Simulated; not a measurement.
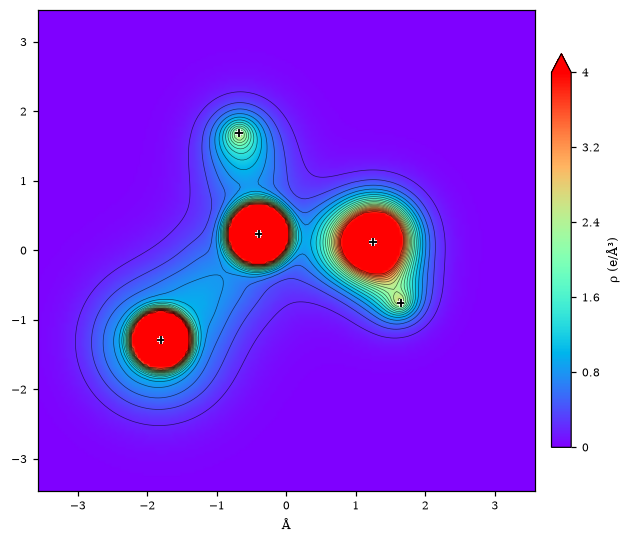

The total electron density on a plane through atoms (crosses mark nuclei in the plane).

These are results of isolated molecule in a Gaussian basis; Kohn-Sham density functional theory, functional PBE0, not measurements.

Candidates:
A. H2OPSi (doublet)
B. C2H4FNaSi
C. FSbSi2

### Which candidate gave the map?

Candidate A: H2OPSi on the molecular plane, which holds O, P, Si and H. Si–O (1.65 Å): ρ is about 1.2 e/Å³ halfway. Si–P (2.08 Å): ρ is about 0.86 e/Å³ halfway.

Time and hardware: 3 timed runs behind this (inputs of 4 to 9 atoms) needed 5.4 to 11 s of wall time each, on 2 threads of Intel Xeon at 2.7 GHz. The hosts were shared, so the times are rough. The program was a development build.
